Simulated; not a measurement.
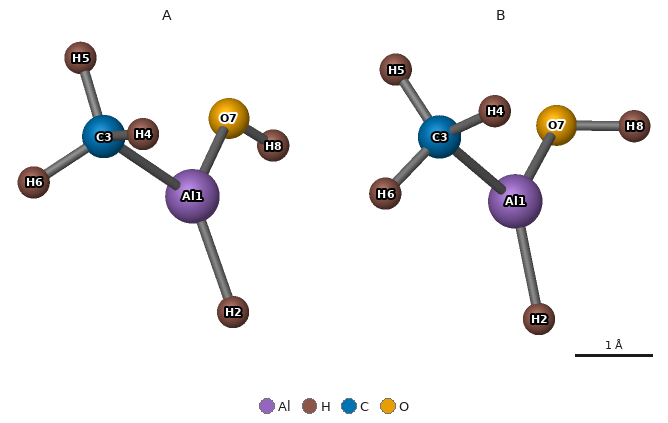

Two geometries of CH5AlO, drawn at one scale. One is the start of a relaxation, the other its converged end. Style: ball-and-stick. Shown from a free direction.

Computed with RKS B3LYP-D4/6-31G* in the program. Settings: no spin polarisation; force threshold 0.02 eV/Å; at most 40 steps.

Which geometry has the lower energy?

Answer. Structure A is the relaxed one. The run prepares the start of a later molecular dynamics calculation, from a guessed geometry. The atom that moves furthest after the best rigid fit is H8 (0.63 Å). Largest moves by element: H 0.63 Å, O 0.23 Å, Al 0.20 Å, C 0.02 Å. Some distances before and after: Al1–O7 1.780 → 1.719 Å, O7–H8 1.010 → 0.966 Å, Al1–H2 1.560 → 1.594 Å, Al1–C3 1.970 → 1.953 Å. Among the angles between lasting bonds that change: Al1–O7–H8 109.5° → 119.6°, H2–Al1–C3 120.0° → 124.3°, H4–C3–H6 109.4° → 106.5°. Among other motions, groups turn about Al1–O7 by about 60°, Al1–C3 by about 25°. The energy falls by 28.9 kJ/mol in 15 accepted moves (16 points after the start). Largest force component: 1.8 eV/Å at the start, 0.019 eV/Å at the end. The line search rejected the trial step at point 12 of the run, counted from 0. The forces were under the threshold at step 6 (counted from 0), but the run went on from there.

Timing: the B3LYP-D4/6-31G* relaxation behind this (8 atoms in its input) needed 39 s on one thread of Intel Xeon Platinum 8259CL (Skylake/Cascade Lake), with a peak memory of 0.15 GiB. The command was `dft run input.yaml --threads 1 --pin off --max-ram 2048MiB --backend cpu --events-out ev --progress --plain --runs-dir out`. The host was shared with other jobs. The program was a development build.
